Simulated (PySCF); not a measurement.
# C5H3FOSi (SMILES O=CC#CC#C[SiH2]F): what the fields show

```xyz
11

O    -4.6045    0.1999   -0.1251
C    -3.6766   -0.5578   -0.0091
C    -2.3033   -0.1953   -0.0071
C    -1.1286    0.1160   -0.0059
C     0.1795    0.4553   -0.0029
C     1.3549    0.7634   -0.0021
Si    3.1226    1.2954   -0.0075
F     4.0091   -0.0332    0.1728
H    -3.8224   -1.6517    0.1123
H     3.4761    1.8360   -1.3096
H     3.3987    2.1185    1.1582
```

Geometry: GFN2-xTB.

The calculation used CAM-B3LYP/def2-SVPD, SCF density, gas phase in PySCF 2.14.0.

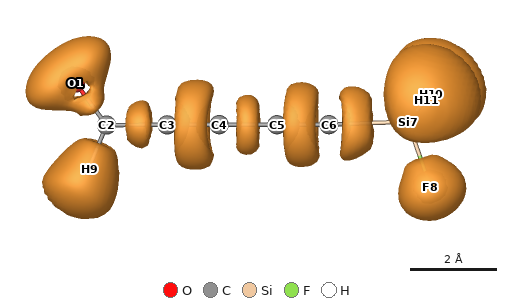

Figure 1. Isosurface of the ELF at 0.75 (orange), seen across its widest extent. Core shells and regions of very low density are left out.

What do the ELF domains correspond to?

Answer. At this value the surface marks out four regions between bonded C–C atoms (shared pairs), one region between bonded C–Si atoms (shared pairs), three regions around hydrogen nuclei, one region on O in which the atom's valence shell and bonds are merged and one region wrapped around F (its lone pairs, merged into a ring or cap).


C–O (1.20 Å): the ELF peaks at about 0.85 between the atoms (a multiple bond). C–C (1.22 Å): the ELF peaks at about 0.85 between the atoms (a multiple bond).

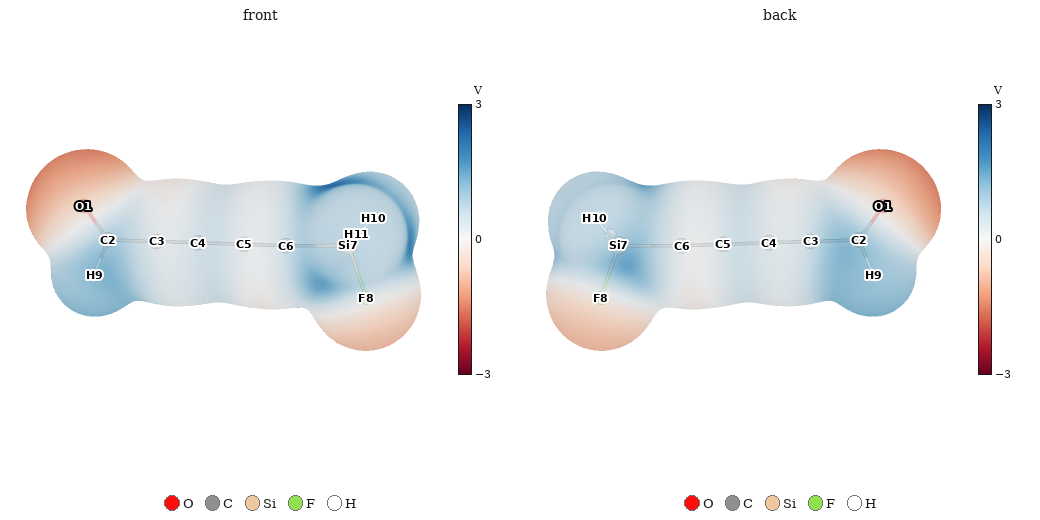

Figure 2. The molecular electrostatic potential painted on the density surface at 0.002 e/bohr³, seen from the front and from behind; the colour scale runs from red (negative) to blue (positive).

Where is the surface potential most negative and most positive?

Answer. The most negative region (about −1.4 V) lies over O1, the most positive (about +2.2 V) over Si7. O1 is a likely acceptor of a hydrogen bond.

What dipole moment does the calculation give?

Answer. Its dipole moment is 1.96 D.

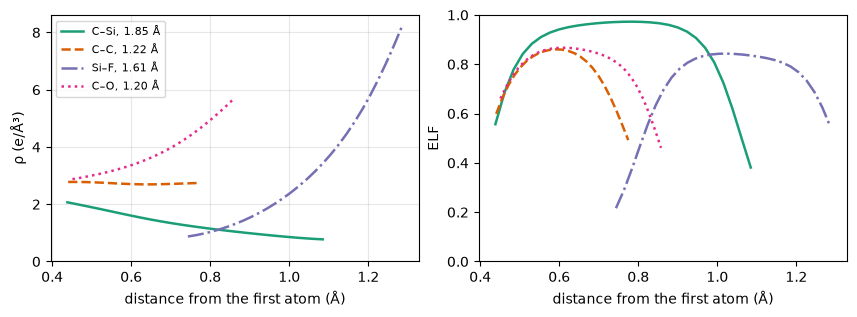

Figure 3. Electron density and ELF along straight lines between neighbouring atoms. The curves leave out the atomic cores.

What can be read from the curves?

Answer. C–Si (1.85 Å): ρ at the midpoint is about 0.95 e/Å³; the ELF peaks at about 1 between the atoms (localised, covalent bonding).
C–C (1.22 Å): the density is about 2.7 e/Å³ at the midpoint; the ELF peaks at about 0.85 between the atoms (a multiple bond).
Si–F (1.61 Å): ρ is about 1 e/Å³ halfway; the ELF peaks at about 0.85 in the valence shell of F, 0.6 Å from its nucleus, and is about 0.45 at the midpoint.
C–O (1.20 Å): the density is about 3.4 e/Å³ at the midpoint; the ELF peaks at about 0.85 between the atoms; a short, multiple covalent bond.

The TDDFT CAM-B3LYP/def2-SVPD run behind this (11 atoms in its input) needed 48 s (wall time) on one thread of Arm Neoverse V1, with a peak memory of 0.87 GiB. The host was shared, so the time is rough.
